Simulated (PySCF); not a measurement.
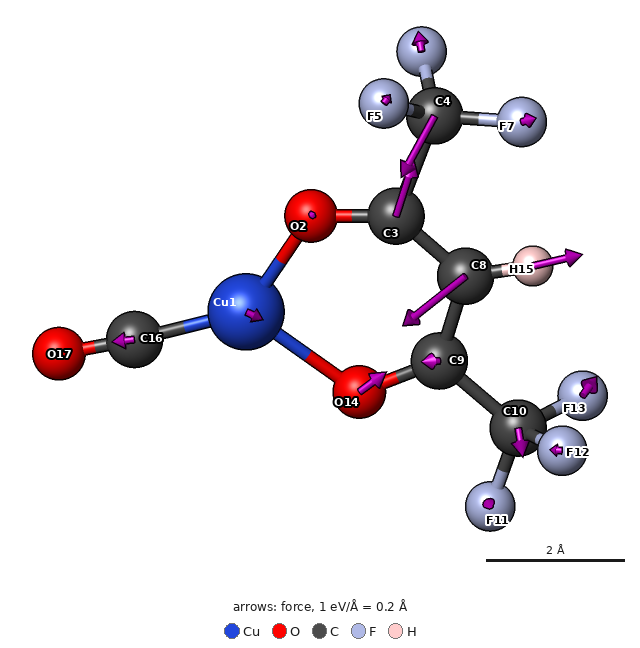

Starting geometry of C$_{6}$HCuF$_{6}$O$_{3}$ with the computed forces as purple arrows. The picture is a ball-and-stick view, seen at a tilt.

The start comes from GFN2-xTB. Its atoms were then displaced at random by about 0.03 Å.

Level of theory: PBE0-D3(BJ)/def2-SVP geometry optimisation, gas phase in PySCF. 

Question: Is this structure relaxed? If not, where do the atoms go?

Answer: It isn't relaxed: the largest force vector, on a C atom, is 6.46 eV/Å. The final displacements follow the starting forces only in part (cosine between the two patterns 0.45). An F atom moves most after the best rigid fit: 0.18 Å. Largest moves by element: F 0.18 Å, O 0.10 Å, H 0.09 Å, C 0.09 Å, Cu 0.07 Å. Some distances before and after: C–C 1.703 → 1.536 Å, Cu–O 1.860 → 1.956 Å, C–Cu 1.715 → 1.807 Å, C–H 1.004 → 1.088 Å. Bond angles that change, for instance: C–C–H 125.7° → 118.8°, O–C–C 134.5° → 128.3°, C–C–C 116.7° → 122.4°. Over 12 geometry steps the energy falls by 98.0 kJ/mol. The run took 5.6 min on 2 threads of Intel(R) Xeon(R) Platinum 8488C (shared host).
